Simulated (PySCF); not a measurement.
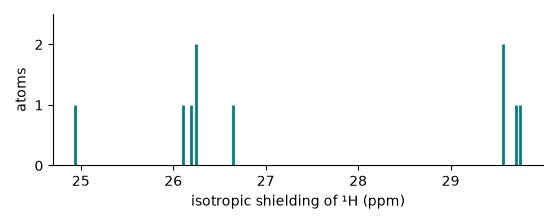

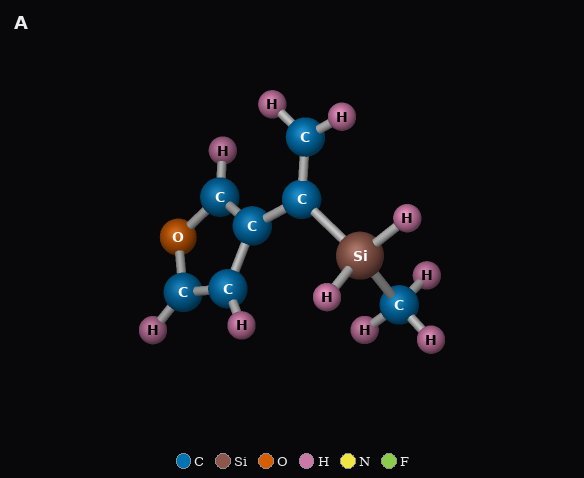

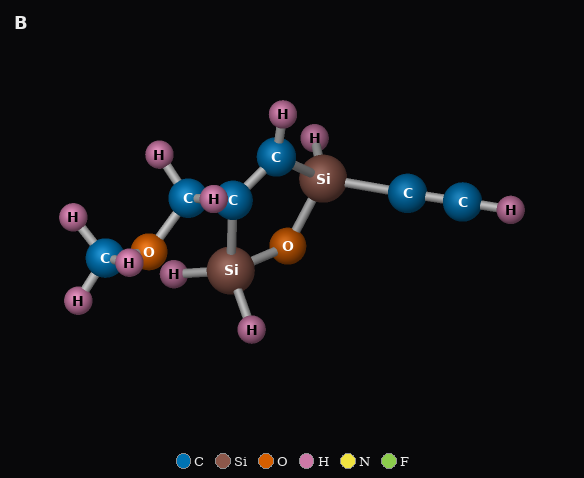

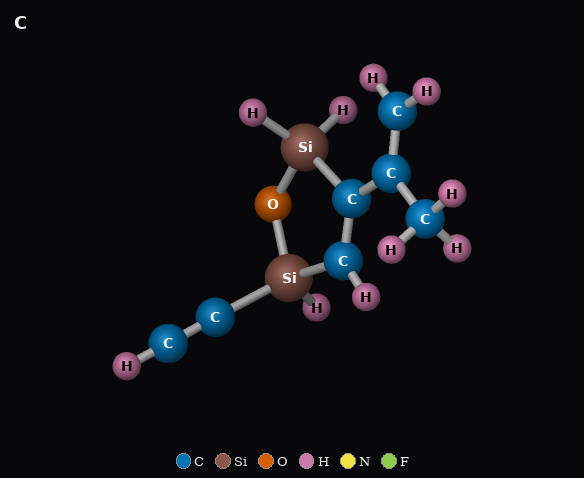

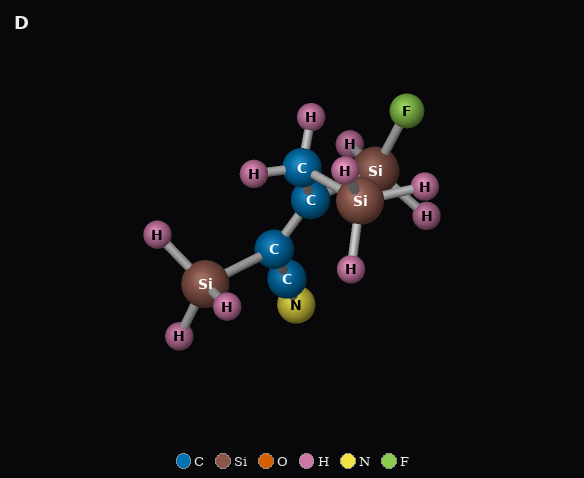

The sticks are computed shieldings of one of the molecules, for one fixed geometry (GFN2-xTB) with near-equal lines merged to their mean. Low shielding means a high chemical shift. Method: GIAO PBE0/pcSseg-1 NMR shielding, non-relativistic, gas phase (PySCF 2.14.0).

Which molecule gives this pattern?

C, `C#C[Si@@H]1C=C(C(=C)C)[SiH2]O1`. Its 10 H atoms give lines at 24.94, 26.10, 26.19, 26.25 (2 atoms), 26.65, 29.57 (2 atoms), 29.71, 29.75 ppm.

The geometry is semi-empirical. Around Si such bond lengths and angles can be off by a tenth of an ångström or more and by several degrees, and values that hang on the shape move with them.

Timing: 4 timed runs behind this (PBE0/pcSseg-1 NMR shielding; inputs of 19 to 20 atoms) needed 71 to 92 s of wall time each, on one thread of Arm Neoverse N1. The hosts were shared, so the times are rough.
